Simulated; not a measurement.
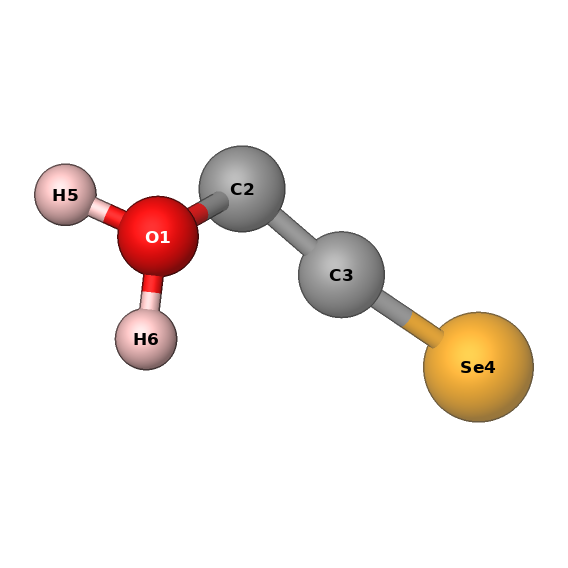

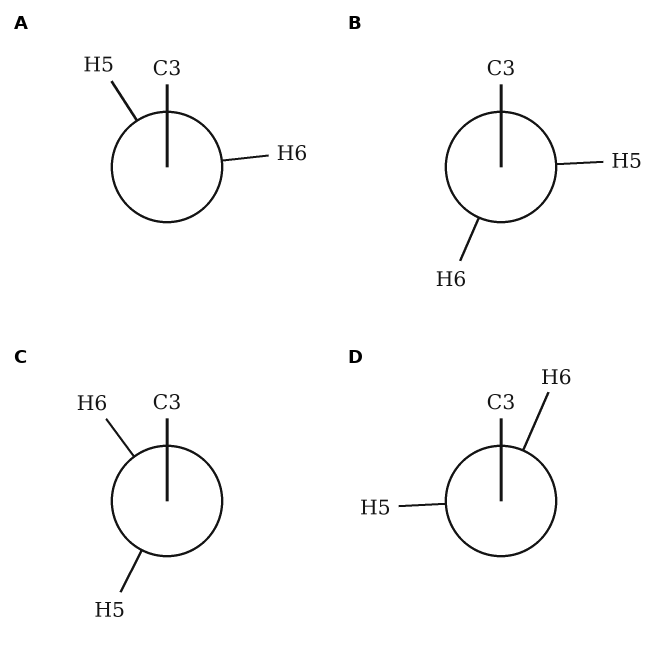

Depth is shown by fading: the farther an atom, the more it takes the colour of the background. Bonds that would overlap in a projection are set slightly apart. Computed geometry: PBE-D4/def2-SVP optimisation. No frequency run is at hand to confirm it as a minimum.

Q: Which Newman projection shows the view along C2–O1, with C2 in front?

A: C. The torsion angle C3–C2–O1–H5 is −153°, antiperiplanar (anti).

Timing: the run behind this (6 atoms in its input) took 8 s on 2 threads of AMD EPYC 9R45. The host was shared with other jobs. The program was a development build.
